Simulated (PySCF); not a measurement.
**What a change does: single-point calculation on SiH2**

System: SiH2.
Method of the first run: RKS PBE0-D4/def2-TZVPP, density fitting (PySCF 2.14.0).

The geometry comes from this level: PBE0-D4/def2-TZVP. Text and figures count atoms from 1; the logs count them from 0 in places.

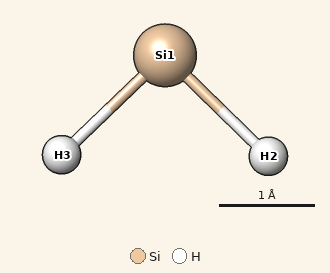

The structure as given in the input (ball-and-stick view, seen at a tilt; atoms are numbered from 1 in the order of the input). Bond lengths as drawn: H–Si 1.53 Å.

**Input file, the first run**
```python
import json, numpy as np
from pyscf import gto, scf, dft, mp, cc
EV, BOHR = 27.211386245988, 0.529177210903
mol = gto.M(atom="""
Si -1.673627 1.459761 0.765273
H -0.649110 2.589465 0.727888
H -0.922523 0.774816 1.902793
""", basis="def2-tzvpp", charge=0, spin=0, max_memory=8670, verbose=0)
def mean_field(mol, dm=None):
    mf = dft.RKS(mol, xc="pbe0").density_fit()
    mf.conv_tol = 1e-9; mf.grids.level = 4
    mf.kernel(dm0=dm)
    if not mf.converged: mf = mf.newton().run(mf.mo_coeff, mf.mo_occ)
    assert mf.converged
    return mf
def d4(mol):
    from pyscf.dispersion.dftd4 import DFTD4Dispersion
    real = gto.M(atom=[(mol.atom_pure_symbol(i), mol.atom_coord(i)) for i in range(3)], unit='B', charge=mol.charge, spin=None, basis='def2-svp', verbose=0)
    r = DFTD4Dispersion(real, xc="pbe0", atm=True).get_dispersion(grad=True); return r["energy"], r["gradient"]
def energy_and_gradient(mol, dm=None):
    mf = mean_field(mol, dm); e, g = d4(mol)
    return mf, (mf.e_tot + e) * EV, (mf.nuc_grad_method().kernel()[:3] + g) * EV / BOHR
out = {}
mf = mean_field(mol); e = d4(mol)[0]
out.update(energy=(mf.e_tot + e) * EV, converged=True, dispersion=e * EV)
out['s2'] = mf.spin_square()[0]; out['nelec'] = mol.nelec
print(f"Total energy {out['energy']:.6f} eV, <S^2> {out['s2']:.4f}")
json.dump(out, open("out.json", "w"), default=float)
```

Launched with:
```bash
OMP_NUM_THREADS=4 python run.py
```

Hardware: 4 threads of Arm Neoverse V2, 23 GiB of memory available, shared host.

**Output (the first run)**
```
Total energy -7904.558656 eV, <S^2> 0.0000
```

The input of the second run differs as follows (lines with − go, lines with + come):
```diff
-    mf = dft.RKS(mol, xc="pbe0").density_fit()
+    mf = dft.RKS(mol, xc="pbe").density_fit()
-    r = DFTD4Dispersion(real, xc="pbe0", atm=True).get_dispersion(grad=True); return r["energy"], r["gradient"]
+    r = DFTD4Dispersion(real, xc="pbe", atm=True).get_dispersion(grad=True); return r["energy"], r["gradient"]
```

What does this change do to the results?

The total energies belong to different models, so their difference says nothing on which is more stable or more accurate. The functional changes from PBE0 to PBE.

**Output (the second run)**
```
Total energy -7903.797881 eV, <S^2> 0.0000
```

**The two runs side by side**

```csv
quantity,the first run,the second run
outcome,converged,converged
total energy (hartree),−290.487173,−290.459215
basis functions,70,70
wall time (shared host),1.1 s,1.3 s
```
